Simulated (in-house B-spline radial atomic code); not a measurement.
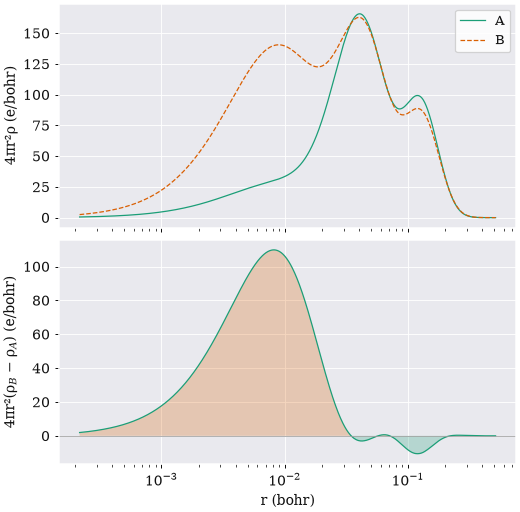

Two charge states of uranium were computed: U⁷²⁺ in [Ne] 3s1 3p6 3d3 (open shells shared over both j by 2j + 1); U⁷³⁺ in 2s2 2p6 3s2 3p6 3d3 (open shells shared over both j by 2j + 1). Computed with an in-house B-spline radial code: Dirac-Hartree-Fock, average of configuration, Fermi nucleus, basis-set limit.

The plot shows both radial densities and the radial density of run B less that of run A; on the logarithmic r axis, areas aren't charges.

Which run is A and which is B? Where does the charge move?

A is U⁷³⁺ in 2s2 2p6 3s2 3p6 3d3 (open shells shared over both j by 2j + 1); B is U⁷²⁺ in [Ne] 3s1 3p6 3d3 (open shells shared over both j by 2j + 1). B holds 1.8 electrons more than A where the difference is positive (most at r = 0.0082 bohr) and 0.82 electrons fewer where it is negative (most at r = 0.12 bohr), a net change of +1. The energy of B less that of A is −235.5 keV.

Time and hardware: of two timed runs behind this, the shorter took 0.36 s of wall time and the longer 0.4 s, on one thread (processor not recorded).
